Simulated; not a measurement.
**CH$_{6}$OSi···H···CH$_{3}$: density, localisation and related maps**

Input

```
crystal:
  periodic: [false, false, false]
  atoms:
    - {symbol: Si, position_ang: [-0.451799, 0.500061, 0.029823]}
    - {symbol: H, position_ang: [1.100104, -0.249312, 0.143633]}
    - {symbol: O, position_ang: [-1.033945, -0.836702, 0.802808]}
    - {symbol: C, position_ang: [-0.368766, -1.616154, 1.764588]}
    - {symbol: H, position_ang: [-1.732577, 0.788022, -0.673835]}
    - {symbol: H, position_ang: [-0.010256, 1.633214, 0.874932]}
    - {symbol: H, position_ang: [0.966472, 0.301646, -0.752433]}
    - {symbol: C, position_ang: [0.491324, 1.122626, -1.815374]}
    - {symbol: H, position_ang: [0.679702, -1.789494, 1.494689]}
    - {symbol: H, position_ang: [-0.875493, -2.580643, 1.835339]}
    - {symbol: H, position_ang: [-0.395611, -1.133510, 2.746916]}
    - {symbol: H, position_ang: [-0.001965, 0.526896, -2.584333]}
    - {symbol: H, position_ang: [1.557465, 1.202925, -2.066365]}
    - {symbol: H, position_ang: [0.075446, 2.130626, -1.800389]}
basis:
  gaussian: {orbitals: def2-TZVPP}
hamiltonian: {xc: pbe0, dispersion: d4}
output: {orbitals: {seedname: orbitals}}
```

Run with:

```sh
dft run in.yaml --threads 8 --pin off --events-out ev --progress --plain --max-ram 19148MiB
```

A transition-state structure; geometry: PBE0-D4/def2-TZVP.

Level of theory: RKS PBE0-D4/def2-TZVPP.

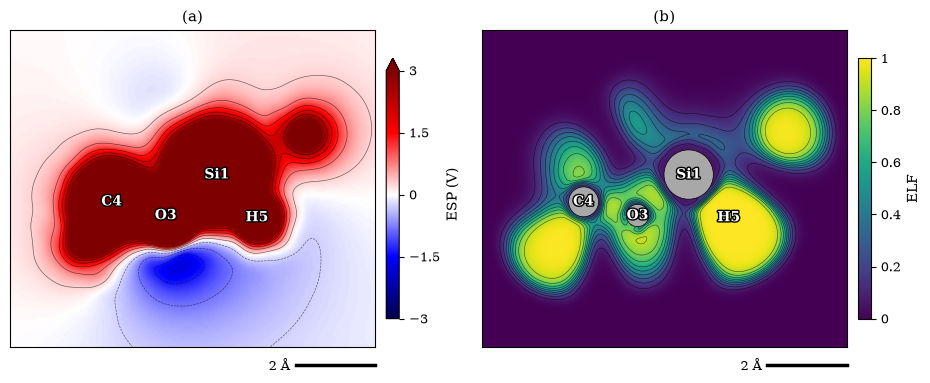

Figure 1. (a) molecular electrostatic potential; (b) electron localisation function on the plane of atoms Si1, O3 and C4. Grey discs cover the atomic cores in the ELF map.

> What do the fields say about this system?

The plane passes through Si, O, C and H nuclei.
C–O (1.41 Å): the ELF peaks at about 0.85 between the atoms (a polar covalent bond).
Si–O (1.65 Å): the ELF peaks at about 0.85 between the atoms; a shared but strongly polarised pair.
Si–H (1.49 Å): the ELF climbs to about 1 towards the hydrogen, as it does in any bond to H.
The ELF also peaks beside O3, away from the bonds: lone-pair regions.
Outside the dense part of the complex the potential is most negative (−1.8 V) near O3.

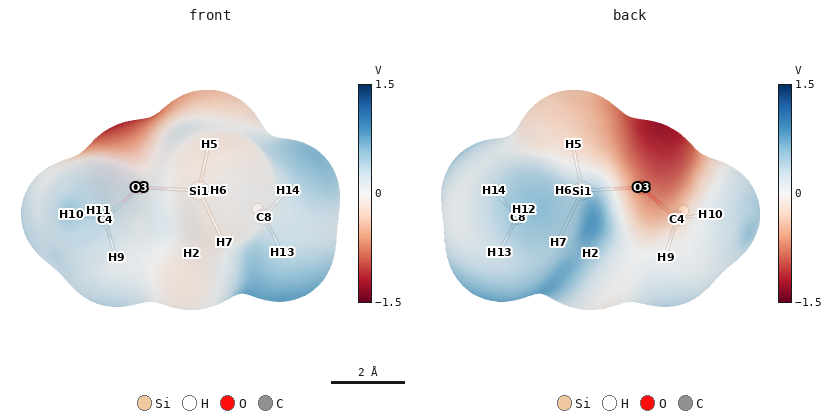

Figure 2. The molecular electrostatic potential painted on the density surface at 0.001 e/bohr³, seen from the front and from behind; red is negative and blue positive.

> Which sites attract a positive test charge, and which a negative one?

A positive charge is drawn to the negative regions and a negative charge to the positive ones. The most negative region (about −1.3 V) lies over O3, the most positive (about +0.8 V) over Si1. O3 is a likely acceptor of a hydrogen bond.

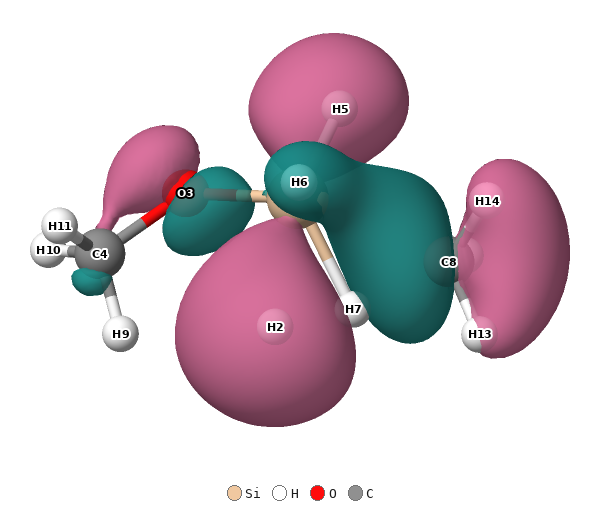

Figure 3. The HOMO at ±0.08 Å⁻³ᐟ² (teal and pink are the two phases), seen across its widest extent.

> Where does this orbital lie, and at what energy?

It lies mainly on C8 (about 25 %), H2 (about 25 %), Si1 (about 15 %), H5 (about 10 %), H7 (about 5 %) and O3 (about 5 %). Its energy is −7.01 eV.

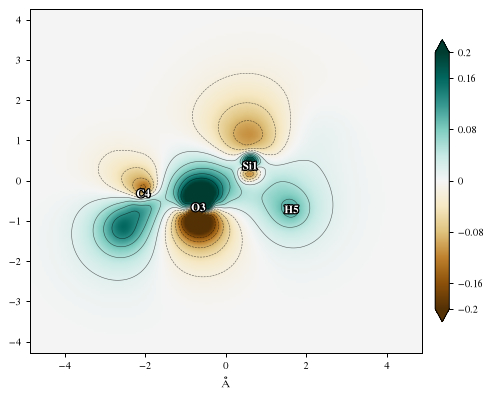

Figure 4. The HOMO−1 on the plane of atoms Si1, O3 and C4 (values in Å⁻³ᐟ²; the overall sign is arbitrary).

> Where does this orbital lie, and at what energy?

It lies mainly on O3 (about 50 %), C4 (about 15 %), Si1 (about 10 %), H11 (about 10 %) and H6 (about 5 %). Its energy is −8.24 eV.

Time and hardware: the PBE0-D4/def2-TZVPP run behind this (14 atoms in its input) took 1 s of wall time on 8 threads of Intel Xeon 6975P-C. The host was shared, so the time is rough. The program was a development build.
